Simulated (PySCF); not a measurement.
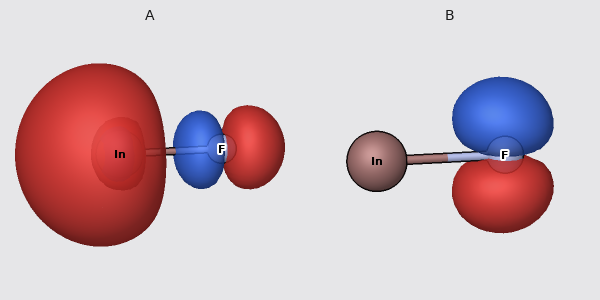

Figure 1: InF. Two frontier orbitals, each drawn at the value that holds 80 % of its norm (red and blue are the two phases), in no order; of a degenerate pair one member is drawn.

Core potentials replace the inner electrons of In.

The calculation used PBE0/aug-cc-pVDZ(-PP), non-relativistic Hamiltonian with scalar-relativistic core potentials where named, at a bond length of 2.025 Å (PySCF).

**Name the orbitals and rank them from lowest to highest energy.**

Orbital B: π, occupied, −9.40 eV; mainly on F (95 %).
Orbital A: σ, occupied, −7.63 eV; mainly on In (75 %).
